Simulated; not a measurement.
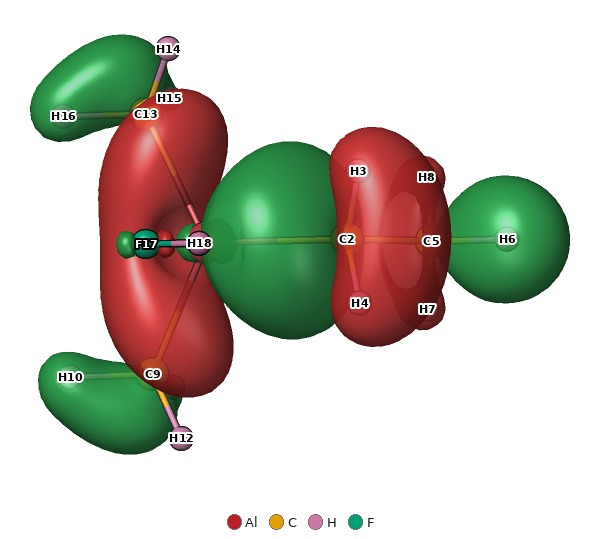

Figure 1: C₄H₁₂AlF. The HOMO at ±0.08 Å⁻³ᐟ² (green and red are the two phases), seen across its widest extent.

Method: RHF/6-31G*.

```xyz
18

Al    0.0111   -0.1540    0.1899
C     0.0789    0.0953    2.1781
H    -0.8063   -0.3417    2.6488
H     0.9338   -0.4403    2.6018
C     0.1768    1.5684    2.6213
H     0.2136    1.6744    3.7029
H     1.0698    2.0439    2.2234
H    -0.6769    2.1451    2.2736
C     1.6997    0.0076   -0.8391
H     1.6756   -0.5622   -1.7671
H     1.8897    1.0437   -1.1213
H     2.5724   -0.3254   -0.2788
C    -1.7305    0.0702   -0.7334
H    -2.5735   -0.2783   -0.1383
H    -1.9234    1.1200   -0.9574
H    -1.7671   -0.4576   -1.6853
F    -0.0195   -2.3042    0.4753
H     0.0164   -2.4746    1.3793
```

Describe this orbital and give its energy.

By Hirshfeld shares it lies mainly on C2 (about 40 %), Al1 (about 20 %), C9 (about 10 %), C13 (about 10 %) and C5 (about 5 %). Its energy is −9.81 eV.

Cost: the run behind this (18 atoms in its input) took 61 s on 2 threads of AMD EPYC 7R43 (Zen 3), with a peak memory of 0.28 GiB. The host was shared with other jobs. The program was a development build.
